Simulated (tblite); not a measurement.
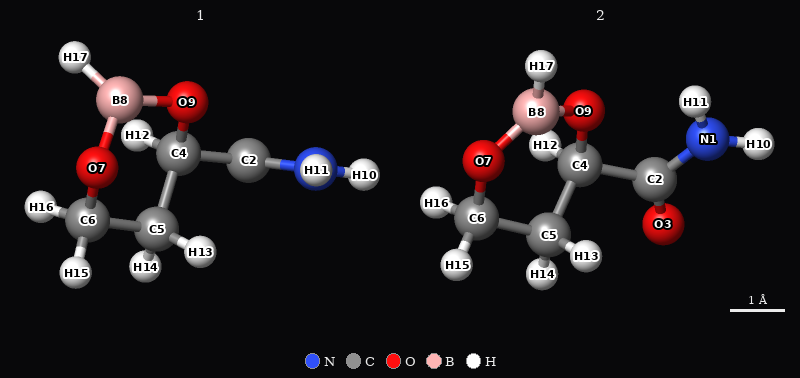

Two geometries of C₄H₈BNO₃, drawn at one scale. One is the start of a relaxation, the other its converged end. The picture is a ball-and-stick view, seen at a tilt.

All numbers below come from tblite, GFN2-xTB geometry optimisation, gas phase. 

Q: Which geometry has the lower energy?

A: Structure 2 is the relaxed one. After 107 geometry steps the energy has fallen by 217.6 kJ/mol. H17 moves most after the best rigid fit: 1.76 Å. Largest moves by element: H 1.76 Å, O 1.29 Å, N 0.58 Å, B 0.40 Å, C 0.38 Å. Near-neighbour distances that change, for instance: O7–B8 1.471 → 1.345 Å, B8–O9 1.475 → 1.358 Å, N1–C2 1.440 → 1.342 Å, C2–O3 1.265 → 1.210 Å. Among the angles between lasting bonds that change: C6–O7–B8 107.9° → 120.1°, C4–O9–B8 107.9° → 119.3°, O7–B8–O9 116.3° → 124.5°. Groups turn about C2–C4 by about 50°.

Run time: a run of the GFN2-xTB geometry optimisation behind this (17 atoms in its input) took 0.59 s of wall time on one thread of Arm Neoverse V2, with a peak memory of 0.18 GiB. The host was shared, so the time is rough.
